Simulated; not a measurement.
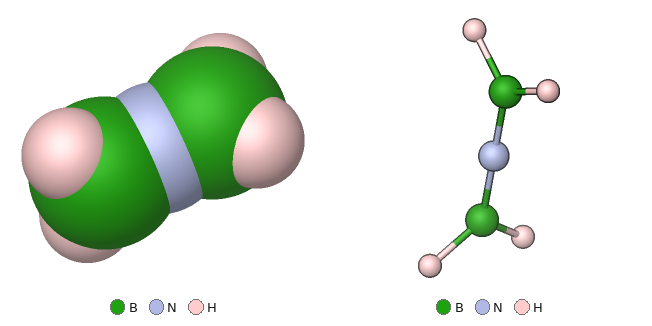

Two views of one molecule.

State: charge −1, singlet. The geometry was computed by an optimisation with PBE0-D4/def2-TZVPD. No frequency run is at hand to confirm it as a minimum.

Describe the molecule.

Formula B2H4N(-). SMILES: `B[N-]B`. It has no ring. Among its groups: B–H bond. The point group is D2d. Coordination: 2 B trigonal planar; 1 N linear.

Timing: the PBE0-D4/def2-TZVPD relaxation behind this (7 atoms in its input) took 8.5 s of wall time on 2 threads of Arm Neoverse V2. The host was shared, so the time is rough. The program was a development build.
